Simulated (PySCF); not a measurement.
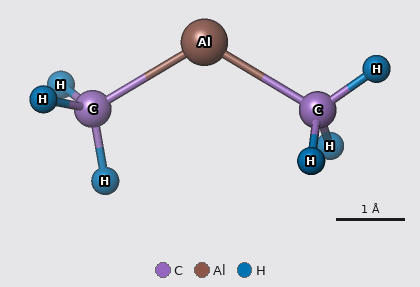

*The structure (ball-and-stick view, seen at a tilt). Sticks mark near contacts.*

Bond lengths as drawn: Al–C 1.97 Å and C–H 1.09 to 1.10 Å.

## Single-point calculation of C$_{2}$H$_{6}$Al (charge −1)

The run: single-point calculation of C$_{2}$H$_{6}$Al, charge −1. Method and program: B3LYP/def2-SVPD, RKS (PySCF 2.14.0).

The geometry is that of the parent species in another charge or spin state. The geometry comes from this level: PBE0-D4/def2-TZVP.

### Log
```
converged SCF energy = -322.127120785354
E(B3LYP) = -322.127120785
```

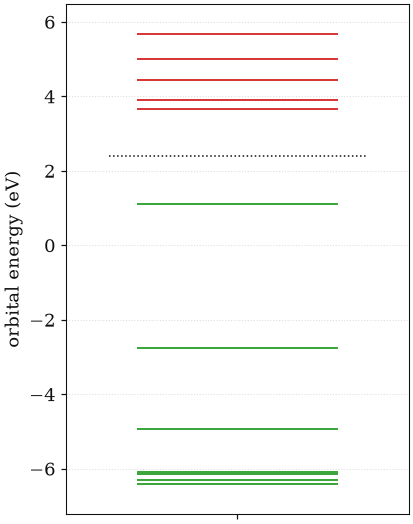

*Orbital energies near the frontier; the dotted line parts filled from empty levels, and levels within 0.02 eV of each other stand side by side.*

Highest filled 1.10 eV, lowest empty 3.67 eV, 2.57 eV apart.

This output came from the following input.

### Input (job.py)
```python
from pyscf import gto, dft

mol = gto.Mole()
mol.atom = '''
C       -0.810700       1.130600      -0.941500
Al       0.731000       0.705500       0.211900
C        0.877300      -1.111400       0.957800
H       -1.467800       0.264500      -1.069000
H       -0.481900       1.460900      -1.931900
H       -1.401500       1.950000      -0.519700
H        0.915300      -1.838200       0.137400
H       -0.021800      -1.337900       1.543500
H        1.748700      -1.270300       1.594400
'''
mol.charge = -1
mol.basis = 'def2-svpd'
mol.max_memory = 1860
mol.verbose = 3
mol.build()

myscf = dft.RKS(mol, xc='b3lyp')
myscf.conv_tol = 1e-10
myscf.grids.level = 5
myscf.kernel()
if not myscf.converged:
    myscf = myscf.newton().run(myscf.mo_coeff, myscf.mo_occ)

e_final = myscf.e_tot
print('E(%s) = %.9f' % ('B3LYP', e_final))
```

Launch command:
```bash
OMP_NUM_THREADS=1 python job.py
```

### Results in brief

- outcome: converged
- total energy: −322.127121 hartree
- basis functions: 112
- HOMO: 1.10 eV
- LUMO: 3.67 eV
- hardware: 1 thread of Intel Xeon @ 2.70GHz, 189 GiB of memory available, shared host
- wall time: 23 s
- peak memory: 0.59 GiB

Also noted for this run: dipole of an ion depends on the origin.
